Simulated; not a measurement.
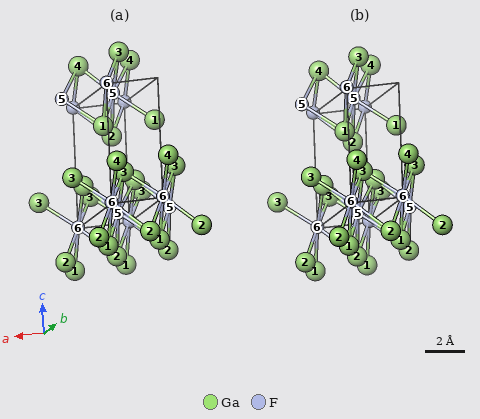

The structure of solid Ga2F (built on the cadmium chloride_166 type) (coarse preliminary run) before (left) and after (right) a relaxation, at one scale.

A ball-and-stick model of the cell of the calculation, seen from a free direction.

All numbers below come from DFT PBE, scalar-relativistic, plane waves, PAW. (plane-wave cutoff 420 eV; k-point mesh 8 × 6 × 8; occupations gaussian; smearing width 0.1 eV; no spin polarisation; cell and atoms relaxed; force threshold 0.015 eV/Å; at most 120 steps)

**What changed between the two?**

The run was cut off at its time limit before the relaxation converged, so the last structure is only a point on the way. The largest moves relative to the cell, 0.12 Å, are those of Ga1 and Ga3. Ga3 goes along [2 −1 2]. By element the largest moves are Ga 0.12 Å, F 0.03 Å. Cell: a 2.852 → 2.875 Å (+0.8 %), b 5.077 → 5.166 Å (+1.7 %), c 6.748 → 6.463 Å (−4.2 %), α 96.6° → 97.1°, β 100.9° → 101.2°, γ 93.3° → 92.7°. Volume −1.9 %. Among the contacts that change: Ga2–F6 2.615 → 2.688 Å, Ga1–F5 2.652 → 2.718 Å, Ga4–F6 2.447 → 2.494 Å, Ga1–F6 2.512 → 2.557 Å. The space group stays P1 (No. 1). Over 1 geometry step the energy falls by 35.1 meV per cell of the calculation. Largest force component: 0.28 eV/Å at the start, 0.37 eV/Å at the end. The pressure goes from 1.74 to 1.27 GPa.

The PBE cell relaxation behind this (6 atoms in its input) was stopped at its time limit after 6.5 min of wall time on one thread of Arm Neoverse N1, with a peak memory of 0.74 GiB. Command: `dft run input.yaml --threads 1 --pin off --max-ram 2560MiB --backend cpu --events-out ev --progress --plain --runs-dir out`. The host was shared, and the program was a development build.
